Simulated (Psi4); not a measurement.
**CH5BN− (SMILES [BH3-]N=C) at HF/STO-3G**

What is the vertical ionisation energy of CH5BN− at HF/STO-3G? Input form: a Python script.

The results are computed with Psi4 1.11.

1 further run of the same task is left out (set aside as unsound or not needed).

## (1) Starting point

The species is CH5BN− (8 atoms), meant as a singlet with charge -1. As SMILES, `[BH3-]N=C`. Geometry: relaxed at GFN2-xTB.

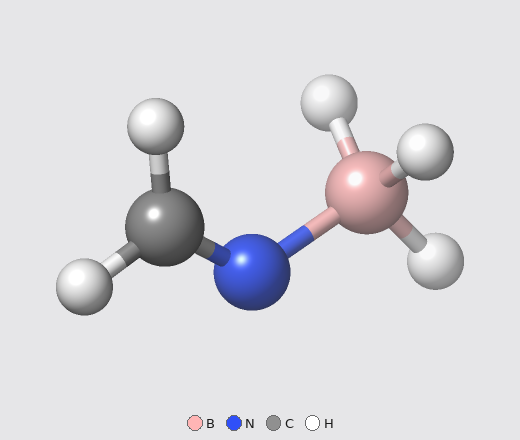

Viewed from a chosen angle; boron pink, nitrogen blue, carbon grey, hydrogen white.

## (2) The energy at HF/STO-3G

File ch5bn.xyz:

```xyz
8
CH5BN
B      0.165600     1.032650     0.317000
N      0.676790    -0.343350    -0.170270
C     -0.078150    -1.293200    -0.410600
H     -0.623460     1.495860    -0.501040
H      1.127090     1.777360     0.440280
H     -0.400090     0.897810     1.397340
H     -1.192360    -1.302570    -0.318090
H      0.324580    -2.264550    -0.754640
```

File run.py:

```python
import psi4

psi4.set_memory('1600 MB')
psi4.set_num_threads(1)
psi4.core.set_output_file('run.log', False)

with open('ch5bn.xyz') as f:
    atoms = ''.join(f.readlines()[2:])
m = psi4.geometry('-1 1\n' + atoms + 'symmetry c1\nno_reorient\nno_com')

psi4.set_options({
    'puream': True,
    'e_convergence': 1e-09,
    'd_convergence': 1e-08,
    'scf_type': 'pk',
})

result, w = psi4.energy('hf/STO-3G', molecule=m, return_wfn=True)
psi4.oeprop(w, 'QUADRUPOLE', 'WIBERG_LOWDIN_INDICES', 'MULLIKEN_CHARGES')
print(f'total energy {result:.8f} hartree = {result * 27.211386:.5f} eV')
```

On the command line:

```bash
$ python run.py
```

run.log:

```text
[...]
  Running in c1 symmetry.
[...]
  Nuclear repulsion =   63.941238414873794
[...]
  Multiplicity = 1
[...]
  Nalpha       = 12
  Nbeta        = 12
[...]
    Number of basis functions: 20
[...]
   @RHF iter   1:  -118.19832938658411   -2.46181e+00   1.60780e-02 DIIS/ADIIS
[...]
   @RHF iter  11:  -118.27883272618443   -3.12639e-13   3.86100e-09 DIIS
[...]
    Orbital Energies [Eh]
    ---------------------
    Doubly Occupied:
       1A    -15.034941     2A    -10.802105     3A     -7.036459
       4A     -0.883153     5A     -0.533147     6A     -0.398199
       7A     -0.330279     8A     -0.228677     9A     -0.182960
      10A     -0.125422    11A     -0.084756    12A     -0.041452
[...]
  @RHF Final Energy:  -118.27883272618443
   => Energetics <=
    Nuclear Repulsion Energy =             63.9412384148737942
    One-Electron Energy =                -293.0770390738910010
    Two-Electron Energy =                 110.8569679328327737
    Total Energy =                       -118.2788327261844330
[...]
 Multipole Moments:
 ------------------------------------------------------------------------------------
     Multipole            Electronic (a.u.)      Nuclear  (a.u.)        Total (a.u.)
 ------------------------------------------------------------------------------------
 L = 1.  Multiply by 2.5417464519 to convert [e a0] to [Debye]
 Dipole X            :         -8.8071733            8.1870306           -0.6201428
 Dipole Y            :          7.1738594           -8.3062723           -1.1324129
 Dipole Z            :          3.1050510           -3.4140548           -0.3090038
 Magnitude           :                                                    1.3275614
 L = 2.  Multiply by 1.3450342976 to convert [e a0^2] to [Debye ang]
 Quadrupole XX       :        -41.5242582           24.0198929          -17.5043653
 Quadrupole XY       :         -5.0948122            4.8720769           -0.2227353
[...]
  Mulliken Charges: (a.u.)
   Center  Symbol    Alpha    Beta     Spin     Total
       1     B     2.47396  2.47396  0.00000  0.05208
       2     N     3.66998  3.66998  0.00000 -0.33997
       3     C     3.03136  3.03136  0.00000 -0.06271
       4     H     0.59849  0.59849  0.00000 -0.19698
       5     H     0.60185  0.60185  0.00000 -0.20371
       6     H     0.59804  0.59804  0.00000 -0.19608
       7     H     0.51125  0.51125  0.00000 -0.02249
       8     H     0.51507  0.51507  0.00000 -0.03013
   Total alpha = 12.00000, Total beta = 12.00000, Total charge = -1.00000
[...]
```

On the terminal:

```text
total energy -118.27883273 hartree = -3218.53097 eV
```

Wall time 2.3 s (1 thread of Intel Xeon Platinum 8488C (Sapphire Rapids), shared host); peak memory 0.18 GiB.

## (3) Doublet neutral CH5BN: energy and gradient at UHF/STO-3G

File ch5bn.py:

```python
import psi4

psi4.set_memory(1600000000)
psi4.set_num_threads(1)
psi4.core.set_output_file('psi4.out', False)

molecule = psi4.geometry("""
0 2
B      0.165600     1.032650     0.317000
N      0.676790    -0.343350    -0.170270
C     -0.078150    -1.293200    -0.410600
H     -0.623460     1.495860    -0.501040
H      1.127090     1.777360     0.440280
H     -0.400090     0.897810     1.397340
H     -1.192360    -1.302570    -0.318090
H      0.324580    -2.264550    -0.754640
units angstrom
symmetry c1
no_reorient
no_com
""")

psi4.set_options({
    'reference': 'uhf',
    'puream': True,
    'e_convergence': 1e-09,
    'd_convergence': 1e-08,
    'scf_type': 'pk',
    'maxiter': 200,
})

E, wfn = psi4.gradient('hf/STO-3G', molecule=molecule, return_wfn=True)
print('gradient / Eh bohr^-1')
print(E.np.round(6))
print(f'energy = {wfn.energy():.10f} Eh')
for k, v in sorted(psi4.core.scalar_variables().items()):
    print(f'{k:45s} {v:18.10f}')
```

On the command line:

```bash
$ python ch5bn.py
```

psi4.out:

```text
[...]
  Running in c1 symmetry.
[...]
  Nuclear repulsion =   63.941238414873794
[...]
  Multiplicity = 2
[...]
  Nalpha       = 12
  Nbeta        = 11
[...]
    Number of basis functions: 20
[...]
   @UHF iter   1:  -118.23451148753172   -2.49799e+00   1.29657e-02 ADIIS/DIIS
[...]
   @UHF iter  20:  -118.31604394445938   -2.98428e-13   1.82614e-09 DIIS
[...]
   @S^2 Observed:                1.072120199E+00
[...]
    Orbital Energies [Eh]
    ---------------------
    Alpha Occupied:
       1A    -15.555665     2A    -11.174137     3A     -7.306410
       4A     -1.328672     5A     -0.864645     6A     -0.758693
       7A     -0.690575     8A     -0.605486     9A     -0.558955
      10A     -0.479732    11A     -0.353958    12A     -0.352530
    Alpha Virtual:
      13A      0.230291    14A      0.571099    15A      0.578144
      16A      0.704529    17A      0.759619    18A      0.771039
      19A      0.857078    20A      0.916701
    Beta Occupied:
[...]
  @UHF Final Energy:  -118.31604394445938
   => Energetics <=
    Nuclear Repulsion Energy =             63.9412384148737942
    One-Electron Energy =                -285.3546416505025718
    Two-Electron Energy =                 103.0973592911693970
    Total Energy =                       -118.3160439444593806
  UHF NO Occupations:
  HONO-2 :   10  A 1.9958971
  HONO-1 :   11  A 1.8363781
[...]
 Multipole Moments:
 ------------------------------------------------------------------------------------
     Multipole            Electronic (a.u.)      Nuclear  (a.u.)        Total (a.u.)
 ------------------------------------------------------------------------------------
 L = 1.  Multiply by 2.5417464519 to convert [e a0] to [Debye]
 Dipole X            :         -8.2916793            8.1870306           -0.1046487
 Dipole Y            :          6.2217132           -8.3062723           -2.0845590
 Dipole Z            :          2.7499220           -3.4140548           -0.6641328
 Magnitude           :                                                    2.1902991
[...]
  -Total Gradient:
     Atom            X                  Y                   Z
    ------   -----------------  -----------------  -----------------
       1       -0.000772835592    -0.104484415537    -0.034417481429
       2       -0.025610778224    -0.081380032297    -0.023530159185
       3        0.067998588496     0.149512786470     0.041943035132
       4       -0.026837917073     0.026593752886    -0.013998694389
       5        0.026451411778     0.022076808060     0.004080790599
       6       -0.021010439711     0.011423803150     0.031647934906
       7       -0.020374174304    -0.014692819263    -0.002892924292
       8        0.000156144630    -0.009049883469    -0.002832501342
[...]
```

On the terminal:

```text
gradient / Eh bohr^-1
[[-0.000773 -0.104484 -0.034417]
 [-0.025611 -0.08138  -0.02353 ]
 [ 0.067999  0.149513  0.041943]
 [-0.026838  0.026594 -0.013999]
 [ 0.026451  0.022077  0.004081]
 [-0.02101   0.011424  0.031648]
 [-0.020374 -0.014693 -0.002893]
 [ 0.000156 -0.00905  -0.002833]]
energy = -118.3160439445 Eh
CURRENT ENERGY                                   -118.3160439445
CURRENT REFERENCE ENERGY                         -118.3160439445
DD SOLVATION ENERGY                                 0.0000000000
HF KINETIC ENERGY                                 117.5673034198
HF POTENTIAL ENERGY                              -235.8833473643
HF TOTAL ENERGY                                  -118.3160439445
HF VIRIAL RATIO                                     2.0063686119
NUCLEAR REPULSION ENERGY                           63.9412384149
ONE-ELECTRON ENERGY                              -285.3546416505
PCM POLARIZATION ENERGY                             0.0000000000
PE ENERGY                                           0.0000000000
SCF ITERATION ENERGY                             -118.3160439445
SCF ITERATIONS                                     20.0000000000
SCF TOTAL ENERGY                                 -118.3160439445
TWO-ELECTRON ENERGY                               103.0973592912
```

It took 1.8 s on 1 thread of Intel Xeon Platinum 8488C (Sapphire Rapids), shared host; peak memory 0.18 GiB.

## (4) Results

At HF/STO-3G:

| quantity | value |
| --- | --- |
| singlet CH5BN−: total energy | -118.27883 Eh |
| singlet CH5BN−: HOMO energy | -1.13 eV |
| singlet CH5BN−: LUMO energy | 15.52 eV |
| singlet CH5BN−: HOMO–LUMO gap (to an unbound level, set by the basis) | 16.65 eV |
| doublet neutral CH5BN: total energy | -118.31604 Eh |
| doublet neutral CH5BN: dipole moment | 5.57 D |
| doublet neutral CH5BN: HOMO energy (highest over α and β) | -9.48 eV |
| doublet neutral CH5BN: LUMO energy (lowest over α and β) | 2.91 eV |
| doublet neutral CH5BN: ⟨S²⟩ | 1.072 |
| doublet neutral CH5BN: largest force on an atom | 8.717 eV/Å |
| vertical detachment energy (to the doublet neutral) | -1.013 eV |

The species is unbound against losing an electron at this level, by 1.01 eV (−98 kJ/mol); missing correlation or diffuse functions can give that sign where the real anion is bound. In a minimal basis such a difference can be off by several eV, whatever the method. ⟨S²⟩ (doublet neutral CH5BN) is 1.07 where a pure doublet has 0.75: the reference is spin-contaminated.
